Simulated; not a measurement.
# Cd2TeO: the cost of one run

All numbers below are computed with an electronic-structure code (DFT, plane waves, PAW, no spin polarisation).

## (1) The starting structure

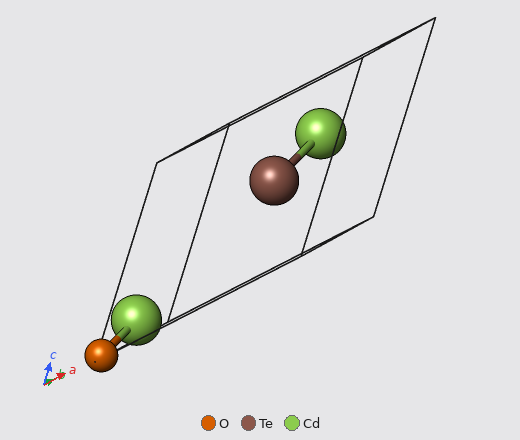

The starting structure, seen slightly off an axis (oxygen orange, tellurium brown, cadmium green). Each atom of the cell is drawn once.

Structure file:

```xyz
4
Lattice="2.0068 1.1586 6.9866 -2.0068 1.1586 6.9866 0.0000 -2.3172 6.9866" Properties=species:S:1:pos:R:3 pbc="T T T"
O     0.0000    0.0000   -0.0235
Te    0.0000    0.0000   10.6170
Cd    0.0000    0.0000   13.4768
Cd    0.0000    0.0000    2.1294
```

## (2) Run 1: PBEsol

File input.yaml:

```yaml
crystal:
  lattice:
    - [2.006796996, 1.1586247857, 6.9865969905]
    - [-2.006796996, 1.1586247857, 6.9865969905]
    - [0.0, -2.3172495718, 6.9865969905]
  atoms:
    - { symbol: O, position: [-0.0011213645, -0.0011213645, -0.0011213645] }
    - { symbol: Te, position: [0.5065428939, 0.5065428939, 0.5065428939] }
    - { symbol: Cd, position: [0.6429830461, 0.6429830461, 0.6429830461] }
    - { symbol: Cd, position: [0.1015954247, 0.1015954247, 0.1015954247] }
kpoints:
  mp_grid: { grid: [4, 4, 4] }
hamiltonian:
  xc: pbesol
scf:
  occupations: { method: fermi_dirac, width: 0.02 }
md:
  ensemble: nvt_nose_hoover
  temperature: 100
  timestep: 1.5
  n_steps: 30
  initial_velocities: maxwell_boltzmann
  seed: 8084
```

Launch:

```
dft run input.yaml --threads 4 --pin off --max-ram 3686MiB --backend cpu --events-out ev --progress --plain --runs-dir out
```

Q: Estimate wall time and peak memory on 4 threads of Arm Neoverse N1, shared host.

About 88 s, with a peak of 0.52 GiB.
